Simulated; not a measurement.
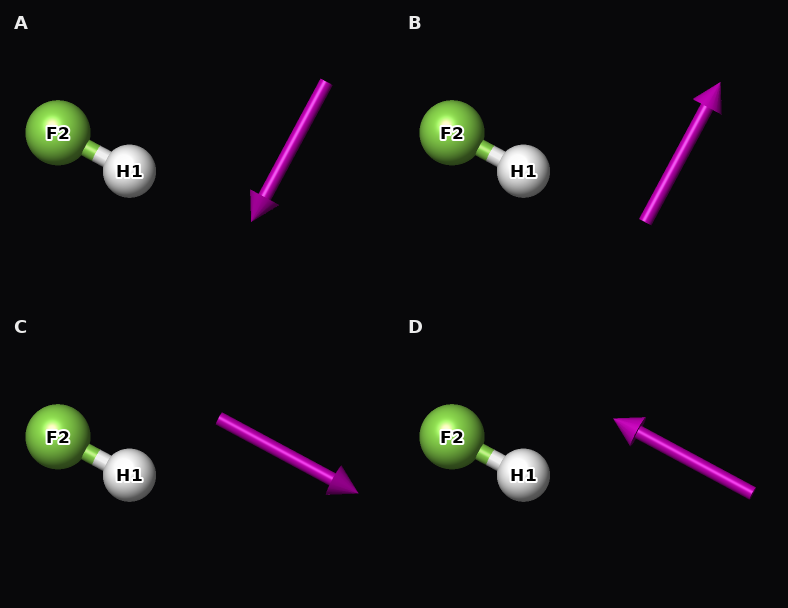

The same molecule four times, each with an arrow. Computed geometry: PBE0-D4/def2-TZVP optimisation. Properties computed with RKS PBE0-D4/def2-TZVP.

> Which arrow points along the dipole moment, from the negative to the positive end?

C. The dipole moment is 1.93 D; it points from the side of F2 to the side of H1 (the outermost atoms at the two ends).

Cost: the PBE0-D4/def2-TZVP relaxation behind this (2 atoms in its input) took 2 s of wall time on 4 threads of Intel Xeon at 2.5 GHz. The host was shared, and the program was a development build.
